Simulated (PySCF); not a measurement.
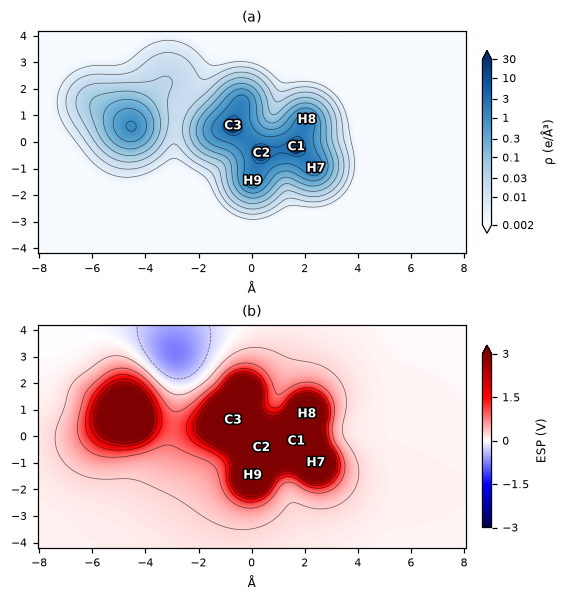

*C3H10Ge2Se. (a) total electron density; (b) molecular electrostatic potential on the plane of atoms H7, C1 and H8.*

Geometry: PBE0-D3(BJ)/def2-SVP.

Method: CAM-B3LYP/def2-SVPD, SCF density, gas phase in PySCF.

Input file:

```
{"job": {"kind": "uv", "xc": "CAM-B3LYP", "basis": "def2-SVPD", "ip": true}, "charge": 0, "multiplicity": 1}
C     -3.233804     0.397850     0.086091
C     -1.994146     0.224013     0.554587
C     -0.901853    -0.506555    -0.145835
Ge     0.306484     0.780783    -1.018736
Se     2.139456    -0.314296    -2.028024
Ge     3.326184    -0.729727    -0.040421
H     -3.975354     0.977109     0.641496
H     -3.551526    -0.036821    -0.867524
H     -1.727306     0.685639     1.514109
H     -0.296875    -1.113086     0.546159
H     -1.284934    -1.170728    -0.935579
H     -0.429613     1.494618    -2.166022
H      0.830156     1.805144     0.009538
H      4.662930    -1.354901    -0.469269
H      2.554633    -1.709063     0.866081
H      3.560368     0.587922     0.720969
```

Launched as:

```sh
OMP_NUM_THREADS=1 python probes_run.py task.json out
```

**Describe what can be read from this map.**

Atoms in the plane: C and H.
C–C (1.34 Å): ρ at the midpoint is about 2.3 e/Å³.
C–H (1.09 Å): ρ at the midpoint is about 1.9 e/Å³.
C–C (1.49 Å): ρ is about 1.8 e/Å³ halfway.
Outside the dense part of the molecule the potential is most negative (−0.8 V) near Se5, which lies off the plane.

Time and hardware: the TDDFT CAM-B3LYP/def2-SVPD run behind this (16 atoms in its input) took 6.1 min of wall time on one thread (processor not recorded).
